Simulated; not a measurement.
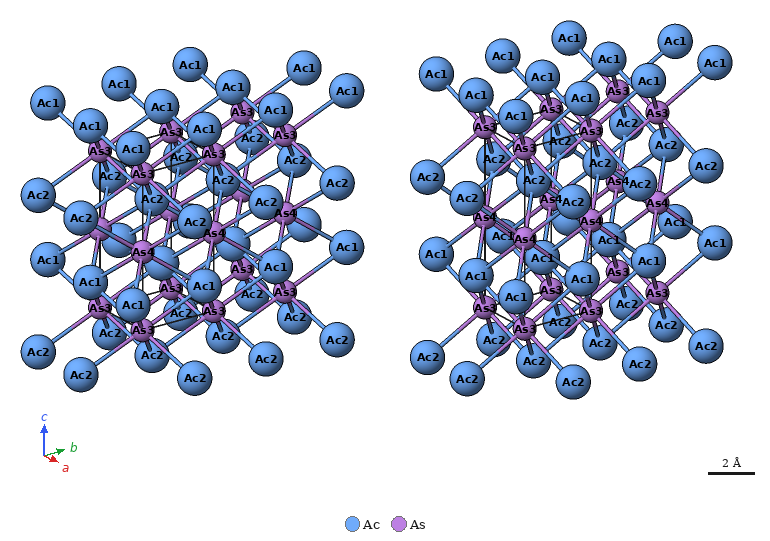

Two geometries of solid AcAs (built on the antiNiAs type) (coarse preliminary run), drawn at one scale. One is the start of a relaxation, the other its converged end. Style: ball-and-stick. Shown: the cell of the calculation, repeated 1 × 2 × 1 with one cell outlined, slightly off an axis.

Computed with DFT PBE, scalar-relativistic, plane waves, PAW. (plane-wave cutoff 600 eV; k-point mesh 4 × 4 × 4; occupations gaussian; smearing width 0.05 eV; no spin polarisation; cell relaxed at fixed volume; force threshold 0.04 eV/Å; at most 40 steps)

> Which of the two is the end point?

The right one is the relaxed one. The atoms keep their places relative to the cell (all moves are under 0.005 Å). The drawn cell changes at constant volume: a = b 5.072 → 4.727 Å (−6.8 %), c 7.069 → 8.139 Å (+15.1 %). Near-neighbour distances that change, for instance: Ac1–As3 3.420 → 3.404 Å. Bond angles that change, for instance: As3–Ac1–As4 62.2° → 73.4°, Ac1–As3–Ac2 84.3° → 92.1°, As3–Ac1–As3 95.7° → 87.9°. The space group stays P6_3/mmc (No. 194). Over 3 accepted moves (4 points after the start) the energy falls by 0.578 eV per cell of the calculation. All forces vanish by symmetry, so only the cell relaxes. Pressure: −7.47 GPa at the start and −7.10 GPa at the end. The SCF was repeated once at an unchanged geometry on a basis and grid sized afresh for the cell, which shifted the energy by 0.5 meV per cell of the calculation at most. Cost: 29 s on 2 threads of Intel(R) Xeon(R) Platinum 8375C CPU @ 2.90GHz (Ice Lake), on a shared host, peak memory 0.9 GiB.
